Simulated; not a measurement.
Geometry relaxation of ThB (part 1 of 2)

- system: ThB (Cmcm, 4 atoms in the cell)
- method: DFT PBEsol, scalar-relativistic, plane waves, PAW, no spin polarisation

The structure was built on a prototype by a generator; it need not be a known phase. It belongs to a series of runs on one base structure; here: volume 20.423 Å³/atom.

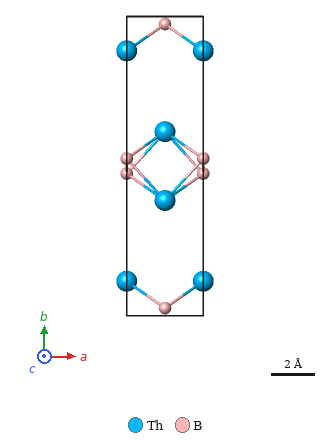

Figure 1. The starting structure (ball-and-stick view of the cell 2 times as large as that of the calculation, set on its symmetry axes, along the c axis).

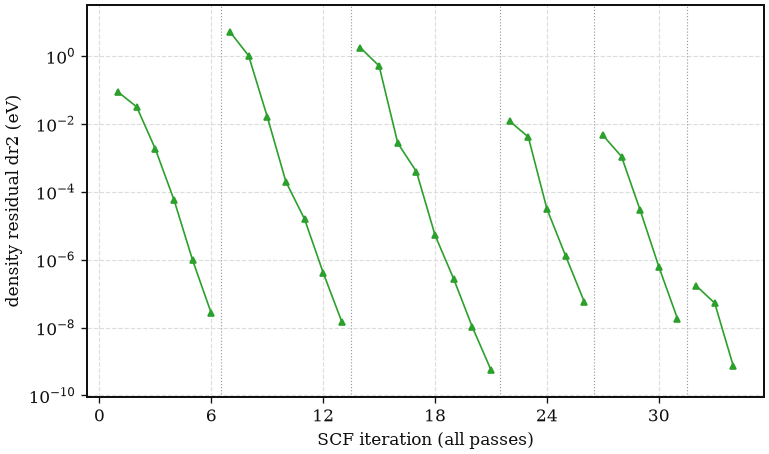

Figure 2. Convergence of the self-consistent field: density residual dr2 against the SCF iteration. The dotted lines part the SCF passes of the relaxation: geometry steps, rejected trials and re-solves on a re-selected basis. The 6 passes take 3 to 8 iterations each, 34 in all.

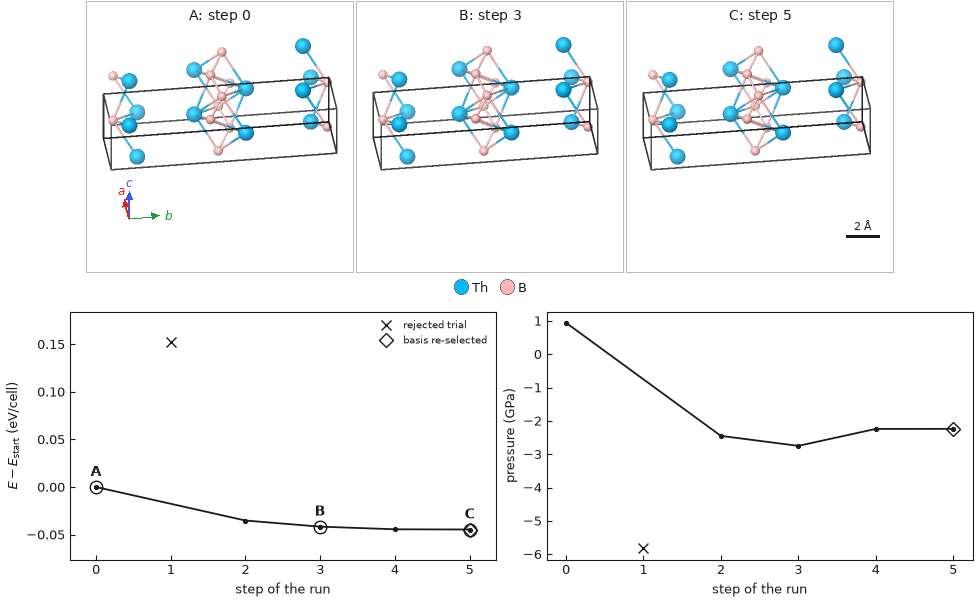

Figure 3. Frames of the relaxation (ball-and-stick view of the cell 2 times as large as that of the calculation, set on its symmetry axes, repeated 1 × 1 × 2, seen at an oblique angle) above the curves, on which the letters mark them (the first geometry is step 0 here and step 1 in the log).

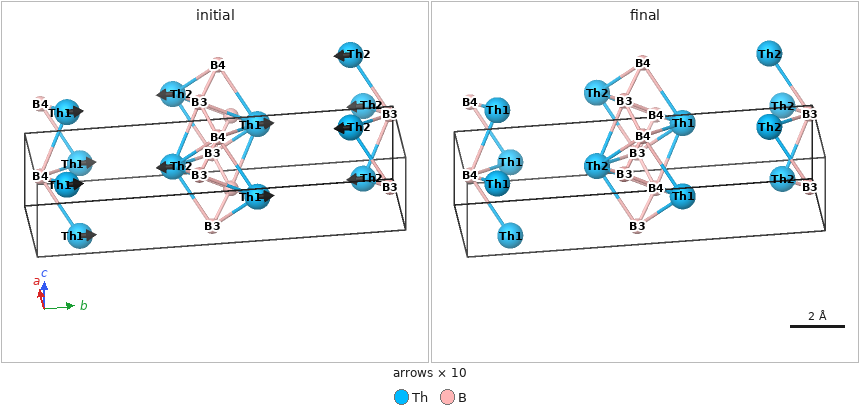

Figure 4. Before (left) and after (right) the relaxation, at one scale (ball-and-stick view of the cell 2 times as large as that of the calculation, set on its symmetry axes, repeated 1 × 1 × 2, seen at an oblique angle). The black arrows give the displacements (without the part carried along by the change of the cell), magnified 10 times. The energy falls by 44.4 meV per cell of the calculation in 4 geometry steps. The largest force component goes from 0.57 to 0.017 eV/Å. Pressure: 0.94 GPa at the start and −2.24 GPa at the end. The line search rejected the trial step at point 1 (counted from 0) and went back. The largest moves relative to the cell, 0.066 Å, are those of Th1 and Th2. Largest moves by element: Th 0.066 Å, B 0.006 Å. The drawn cell changes at constant volume: a 3.583 → 3.650 Å (+1.9 %), b 14.005 → 13.611 Å (−2.8 %), c 3.256 → 3.289 Å (+1.0 %). Distances before and after: Th1–B4 2.728 → 2.771 Å, Th1–B3 2.659 → 2.694 Å, B3–B4 1.775 → 1.787 Å. The space group stays Cmcm (No. 63). A last SCF at the same geometry on a re-selected plane-wave basis shifts the energy by −0.2 meV per cell of the calculation. (Atoms are counted from 1 in the order of the input.)

These pictures come from the run below.

## The input
```yaml
crystal:
  lattice:
    - [1.7916432679, -7.0024233878, 0.0]
    - [1.7916432679, 7.0024233878, 0.0]
    - [0.0, 0.0, 3.2557188466]
  atoms:
    - { symbol: Th, position: [0.8849764548, 0.1150235452, 0.25] }
    - { symbol: Th, position: [0.1150235452, 0.8849764548, 0.75] }
    - { symbol: B, position: [0.5252323251, 0.4747676749, 0.25] }
    - { symbol: B, position: [0.4747676749, 0.5252323251, 0.75] }
basis:
  ecutwfc: 420
  ecutrho_ratio: 4
kpoints:
  mp_grid: { grid: [6, 6, 6] }
hamiltonian:
  xc: pbesol
scf:
  occupations: { method: gaussian, width: 0.05 }
output:
  forces: true
  stress: true
  eigenvalues: true
relax:
  f_tol: 0.04
  max_steps: 40
  cell: { stress_tol: 0.4, fix: [volume] }
```

Command:
```bash
dft run input.yaml --threads 4 --pin off --max-ram 4096MiB --backend cpu --events-out ev --progress --plain --runs-dir out
```

## What the program printed
```
basis.fft_grid_basis auto: the FFT boxes are laid along the combinations [[1, 1, 0], [0, 1, 0], [0, 0, 1]] of the cell's own vectors, 3.583, 7.228 and 3.256 Å long. The dense box has 24×50×24 points. Along the cell's own vectors, as sized, it would have 50×50×24, 2.08 times as many. Of the 8 symmetry operations that the crystal satisfies within crystal.symmetry.tolerance (time reversal apart; of a slab, those that keep its plane) the dense box along the cell's own vectors carries 8, and the one as laid loses 4 of those. basis.fft_grid_basis: typed keeps the cell's own vectors: state it where this run's energies or levels are differenced outside the engine with another run's, or held beside a run that keeps those vectors.
Engine: dft, aarch64-unknown-linux-gnu
Pseudopotentials: kind: paw
Pseudopotential: Th, paw, valence charge 12, recommended cutoff 420 eV (normal), Th.paw
Pseudopotential: B, paw, valence charge 3, recommended cutoff 420 eV (normal), B.paw
Functional definition: PBEsol
  exchange = pbesol_x
  correlation = pbesol_c
Crystal: 4 atoms, lattice volume = 81.691 Å³
Basis set: ecut = 420 eV, 1577 PW (Γ), FFT grids on a1+a2, a2, a3, exchange–correlation on 48×100×48 points (8 copies of the dense FFT grid, shifted against one another)
Bands: 19, of which v1, the nominal top of the filled ones, is band 15 counted from 1 (14 counted from 0)
Symmetry: 8 space group operations
Space group: Cmcm (ITA 63), of the structure as read, at distance tolerance 4.3e-5 Å
k-points: 52 of 216
Non-local potential: Th, projectors of the file, l = 0: 3, l = 1: 2, l = 2: 2, l = 3: 3
Non-local potential: B, projectors of the file, l = 0: 2, l = 1: 2, l = 2: 1
PAW form: soft (Blöchl's): semilocal exchange-correlation on the pseudo side does not see the compensation charge
PAW frozen core: Th, regenerated for the run's functional, and the local potential with it (the file was generated under x = pbe(κ = 0.804, μ = 0.2195149727645171), c = pbe(β = 0.06672455060314922))
PAW frozen core: B, regenerated for the run's functional, and the local potential with it (the file was generated under x = pbe(κ = 0.804, μ = 0.2195149727645171), c = pbe(β = 0.06672455060314922))
PAW one-centre angular grid: Th, 590 points (default); XC on 64 Gauss nodes
PAW one-centre angular grid: B, 110 points (default); XC on 64 Gauss nodes
Initial density: superposition of atomic densities (neutral atoms: chi_scale 0, normalization atom), corrected by the library's trained network
Initial wavefunctions: pseudopotential atomic-orbital guess
Functional: x = pbesol(κ = 0.804, μ = 0.12345679012345678), c = pbesol(β = 0.046)
SCF iter   1: F=—  HF=-26418.755307 eV  |F-HF|=—  |Δ(HF+E_count)|=         —  Δρ=7.79e-3  dr2=8.77e-2  ethr=1.77e-3  ⟨swp⟩=5.0  Hψ=4963  notcnv=0
preconditioner: auto → Kerker (q_TF=auto, 2.309 Å⁻¹)  [metal: Δε(μ)=0.018 eV  Ē_g=10.849 eV  σ=0.050 eV  W_gap=0.20  n_scr=18 (ndim 8)  ℏωp=20.9 eV  f_vac=0.000  D(μ)=1.65/eV (n_scr^D=8)]
SCF iter   2: F=—  HF=-26418.738680 eV  |F-HF|=—  |Δ(HF+E_count)|=   1.66e-2  Δρ=4.24e-3  dr2=3.18e-2  ethr=2.92e-4  ⟨swp⟩=2.6  Hψ=1823  notcnv=0  defer=8
SCF iter   3: F=—  HF=-26418.732684 eV  |F-HF|=—  |Δ(HF+E_count)|=   6.00e-3  Δρ=8.55e-4  dr2=1.82e-3  ethr=1.06e-4  ⟨swp⟩=2.4  Hψ=1406  notcnv=0  defer=9
SCF iter   4: F=—  HF=-26418.732421 eV  |F-HF|=—  |Δ(HF+E_count)|=   2.63e-4  Δρ=1.84e-4  dr2=5.76e-5  ethr=6.06e-6  ⟨swp⟩=2.0  Hψ=1151  notcnv=0  defer=9
SCF iter   5: F=—  HF=-26418.732407 eV  |F-HF|=—  |Δ(HF+E_count)|=   1.38e-5  Δρ=3.74e-5  dr2=9.59e-7  ethr=1.92e-7  ⟨swp⟩=2.6  Hψ=1534  notcnv=0  defer=10
SCF iter   6: F=-26418.732408 eV  HF=-26418.732408 eV  |F-HF|=3.27e-11  |Δ(HF+E_count)|=   1.61e-7  Δρ=5.91e-6  dr2=2.63e-8  ethr=3.33e-10  ⟨swp⟩=9.7  Hψ=5585  notcnv=0
SCF 1 converged in 6 iterations: F = -26418.732408 eV  dr2 = 2.63e-8
  greatest PAW one-centre occupation: 0.979 electrons in one spin orbital (limit 2), on the Th atom at site 1 (counted from 0), in its partial waves of l = 0
relax step   1: F+E_penalty+E_count = -26418.73240752 eV  Δ(F+E_penalty+E_count) = +0.000e0 eV  max|allowed force component| = 5.699e-1 eV/Å  Δτ_max = 0.0000 Å  P = +0.943 GPa  Ω = 81.691 Å³  fix = [volume]  reactions: volume +0.943 GPa  (6 SCF iters, dr2 threshold 1.00e-7 eV, accepted)
Basis set: ecut = 420 eV, 1569 PW (Γ), FFT grids on a1+a2, a2, a3, exchange–correlation on 48×100×48 points (8 copies of the dense FFT grid, shifted against one another)
Initial density: handed on by an earlier stage of this run
Initial wavefunctions: those handed on with the density
SCF iter   1: F=—  HF=-26419.208890 eV  |F-HF|=—  |Δ(HF+E_count)|=         —  Δρ=2.88e-2  dr2=5.18e0  ethr=3.10e-3  ⟨swp⟩=10.2  Hψ=6440  notcnv=0
preconditioner: auto → Kerker (q_TF=auto, 2.309 Å⁻¹)  [metal: Δε(μ)=0.018 eV  Ē_g=10.520 eV  σ=0.050 eV  W_gap=0.20  n_scr=18 (ndim 8)  ℏωp=20.9 eV  f_vac=0.000  D(μ)=6.24/eV (n_scr^D=68)]
SCF iter   2: F=—  HF=-26418.713360 eV  |F-HF|=—  |Δ(HF+E_count)|=   4.96e-1  Δρ=1.25e-2  dr2=1.03e0  ethr=3.10e-3  ⟨swp⟩=2.0  Hψ=1857  notcnv=0  defer=4
SCF iter   3: F=—  HF=-26418.582967 eV  |F-HF|=—  |Δ(HF+E_count)|=   1.30e-1  Δρ=2.59e-3  dr2=1.64e-2  ethr=3.10e-3  ⟨swp⟩=2.2  Hψ=1336  notcnv=0  defer=4
SCF iter   4: F=—  HF=-26418.579636 eV  |F-HF|=—  |Δ(HF+E_count)|=   3.33e-3  Δρ=4.77e-4  dr2=1.99e-4  ethr=5.46e-5  ⟨swp⟩=2.4  Hψ=1776  notcnv=0  defer=5
SCF iter   5: F=—  HF=-26418.579626 eV  |F-HF|=—  |Δ(HF+E_count)|=   9.54e-6  Δρ=1.33e-4  dr2=1.58e-5  ethr=6.65e-7  ⟨swp⟩=2.6  Hψ=1667  notcnv=0  defer=5
SCF iter   6: F=—  HF=-26418.579625 eV  |F-HF|=—  |Δ(HF+E_count)|=   1.54e-6  Δρ=2.03e-5  dr2=4.14e-7  ethr=5.27e-8  ⟨swp⟩=2.6  Hψ=1676  notcnv=0  defer=5
SCF iter   7: F=-26418.579625 eV  HF=-26418.579625 eV  |F-HF|=4.34e-9  |Δ(HF+E_count)|=   1.44e-8  Δρ=3.87e-6  dr2=1.48e-8  ethr=1.33e-9  ⟨swp⟩=8.2  Hψ=5513  notcnv=0
SCF 2 converged in 7 iterations: F = -26418.579625 eV  dr2 = 1.48e-8
  greatest PAW one-centre occupation: 0.980 electrons in one spin orbital (limit 2), on the Th atom at site 1 (counted from 0), in its partial waves of l = 0
relax step   2: F+E_penalty+E_count = -26418.57962469 eV  Δ(F+E_penalty+E_count) = +1.528e-1 eV  max|allowed force component| = 1.199e0 eV/Å  Δτ_max = 0.1952 Å  P = -5.823 GPa  Ω = 81.691 Å³  fix = [volume]  (7 SCF iters, dr2 threshold 4.00e-7 eV, rejected (line search))
Basis set: ecut = 420 eV, 1575 PW (Γ), FFT grids on a1+a2, a2, a3, exchange–correlation on 48×100×48 points (8 copies of the dense FFT grid, shifted against one another)
SCF iter   1: F=—  HF=-26419.024818 eV  |F-HF|=—  |Δ(HF+E_count)|=         —  Δρ=1.70e-2  dr2=1.76e0  ethr=3.10e-3  ⟨swp⟩=10.8  Hψ=6596  notcnv=0
preconditioner: auto → Kerker (q_TF=auto, 2.309 Å⁻¹)  [metal: Δε(μ)=0.007 eV  Ē_g=10.968 eV  σ=0.050 eV  W_gap=0.08  n_scr=18 (ndim 8)  ℏωp=20.9 eV  f_vac=0.000  D(μ)=1.76/eV (n_scr^D=10)]
SCF iter   2: F=—  HF=-26418.841558 eV  |F-HF|=—  |Δ(HF+E_count)|=   1.83e-1  Δρ=8.64e-3  dr2=5.13e-1  ethr=3.10e-3  ⟨swp⟩=1.7  Hψ=1465  notcnv=0
SCF iter   3: F=—  HF=-26418.768326 eV  |F-HF|=—  |Δ(HF+E_count)|=   7.32e-2  Δρ=1.51e-3  dr2=2.72e-3  ethr=1.71e-3  ⟨swp⟩=2.2  Hψ=1345  notcnv=0  defer=7
SCF iter   4: F=—  HF=-26418.767676 eV  |F-HF|=—  |Δ(HF+E_count)|=   6.50e-4  Δρ=3.70e-4  dr2=3.96e-4  ethr=9.08e-6  ⟨swp⟩=2.4  Hψ=1768  notcnv=0  defer=11
SCF iter   5: F=—  HF=-26418.767612 eV  |F-HF|=—  |Δ(HF+E_count)|=   6.42e-5  Δρ=7.95e-5  dr2=5.28e-6  ethr=1.32e-6  ⟨swp⟩=2.5  Hψ=1515  notcnv=0  defer=11
SCF iter   6: F=—  HF=-26418.767612 eV  |F-HF|=—  |Δ(HF+E_count)|=   7.14e-8  Δρ=1.45e-5  dr2=2.72e-7  ethr=1.76e-8  ⟨swp⟩=2.5  Hψ=1765  notcnv=0  defer=11
SCF iter   7: F=—  HF=-26418.767613 eV  |F-HF|=—  |Δ(HF+E_count)|=   1.21e-6  Δρ=3.04e-6  dr2=1.04e-8  ethr=9.08e-10  ⟨swp⟩=2.7  Hψ=1623  notcnv=0  defer=11
SCF iter   8: F=-26418.767613 eV  HF=-26418.767613 eV  |F-HF|=2.47e-10  |Δ(HF+E_count)|=  7.42e-10  Δρ=6.26e-7  dr2=5.66e-10  ethr=8.53e-12  ⟨swp⟩=8.7  Hψ=5370  notcnv=0
SCF 3 converged in 8 iterations: F = -26418.767613 eV  dr2 = 5.66e-10
```

Run time: the PBEsol fixed-volume relaxation behind this (4 atoms in its input) took 8.7 s on 4 threads (processor not recorded). The program was a development build.
